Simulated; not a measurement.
# Emission and its phonon sideband, S = 51.9

A model of a colour centre with displaced harmonic modes; the modes are chosen for illustration and stand for no material. The left panel shows one vibration and how strongly an electronic transition excites it, the right one the spectrum that follows at 77 K. The transition without any vibration lies at 3.368 eV (dashed).

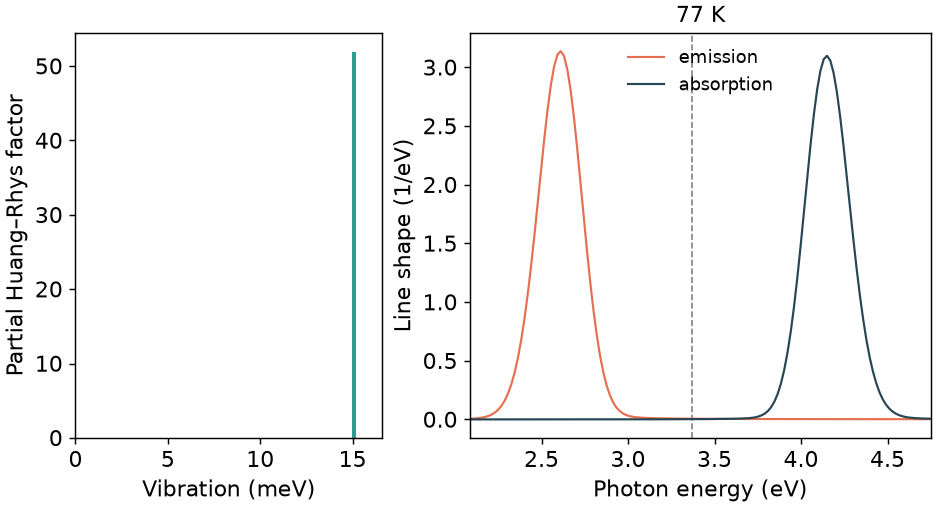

The Huang–Rhys factor is 51.90, the mean number of quanta that the transition leaves behind at low temperature, and the relaxation energy 0.78 eV. At absolute zero the zero-phonon line has a share exp(−51.90) = 2.9 × 10⁻²³ of the line shape, before the factor of the photon energy that emission and absorption add, so the spectrum is all sideband. Emission peaks at 2.611 eV and absorption at 4.150 eV, on either side of the zero-phonon line.

Values given without a source come from calculations.

Measured cost: 0.22 s on 1 thread of Arm Neoverse N1, shared host (sum-sidebands (post-processing)).
